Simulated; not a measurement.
## C3H6ClIn: single-point calculation

- system: C3H6ClIn
- method: RKS CCSD(T)-d4/def2-TZVPP

The geometry comes from this level: PBE0-D4/def2-TZVP.

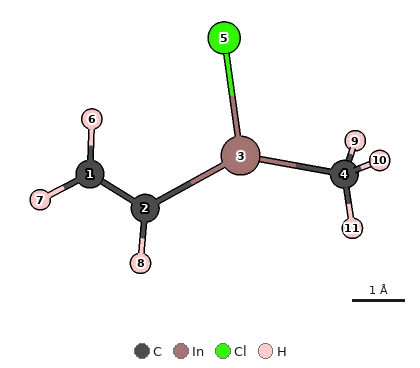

**Figure 1.** The structure as given in the input (ball-and-stick view, seen at a tilt; atoms are numbered from 1 in the order of the input). Sticks mark near contacts. Bond lengths as drawn: Cl–In 2.37 Å, C–C 1.33 Å, C–H 1.09 Å and C–In 2.12 to 2.13 Å.

### Outcome

| quantity | value |
| --- | --- |
| outcome | refused by the program |
| hardware | 4 threads of AMD EPYC, 15 GiB of memory available, shared host |

### What went wrong

This input holds a deliberate fault: method. The program refused the input: “YAML parse error: error: line 17 column 19: hamiltonian.xc: no functional is named "CCSD(T)" …”

### Input
```yaml
crystal:
  periodic: [false, false, false]
  atoms:
    - {symbol: C, position_ang: [0.039615, 2.498020, 0.604106]}
    - {symbol: C, position_ang: [0.348649, 1.254125, 0.958945]}
    - {symbol: In, position_ang: [-0.121975, -0.367280, -0.320314]}
    - {symbol: C, position_ang: [0.048985, -2.488499, -0.425383]}
    - {symbol: Cl, position_ang: [-1.181480, 0.511650, -2.249131]}
    - {symbol: H, position_ang: [-0.455761, 2.721297, -0.337125]}
    - {symbol: H, position_ang: [0.268976, 3.350679, 1.240757]}
    - {symbol: H, position_ang: [0.844379, 1.085286, 1.912211]}
    - {symbol: H, position_ang: [-0.950192, -2.914593, -0.524810]}
    - {symbol: H, position_ang: [0.622472, -2.748582, -1.315966]}
    - {symbol: H, position_ang: [0.536322, -2.902102, 0.456709]}
basis:
  gaussian: {orbitals: def2-TZVPP, fitting: {mean_field: def2-universal-jkfit}}
hamiltonian: {xc: {name: CCSD(T)}, dispersion: d4}
output: {forces: true}
```

Run as:
```bash
dft run in.yaml --threads 4 --pin off --events-out ev --progress --plain --max-ram 10444MiB
```

### Log
```
Error: YAML parse error: error: line 17 column 19: hamiltonian.xc: no functional is named "CCSD(T)"; the names, which are not case-sensitive, are SVWN5, SPW92, PBE, PBE0, PBEsol, revPBE, revPBE0, RPBE, rPW86-PBE, HSE06, wPBEh, LC-wPBE, HISS, HF, BLYP, B3LYP, B3LYP5, BHLYP, CAM-B3LYP, r2SCAN, r2SCANh, r2SCAN0, r2SCAN50, B97, wB97, wB97X, wB97X-V, B97M-V, wB97M-V, B2PLYP, B2GP-PLYP, PBE0-DH, PBE-QIDH
  --> <input>:17:19
   |
15 | basis:
16 |   gaussian: {orbitals: def2-TZVPP, fitting: {mean_field: def2-universal-jkfit}}
17 | hamiltonian: {xc: {name: CCSD(T)}, dispersion: d4}
   |                   ^ hamiltonian.xc: no functional is named "CCSD(T)"; the names, which are not case-sensitive, are SVWN5, SPW92, PBE, PBE0, PBEsol, revPBE, revPBE0, RPBE, rPW86-PBE, HSE06, wPBEh, LC-wPBE, HISS, HF, BLYP, B3LYP, B3LYP5, BHLYP, CAM-B3LYP, r2SCAN, r2SCANh, r2SCAN0, r2SCAN50, B97, wB97, wB97X, wB97X-V, B97M-V, wB97M-V, B2PLYP, B2GP-PLYP, PBE0-DH, PBE-QIDH
18 | output: {forces: true}
   |
```

Cost: the run behind this (11 atoms in its input) lasted 0.05 s of wall time on 4 threads of AMD EPYC 9R45. The machine was shared, so the time is rough. The program was a development build.
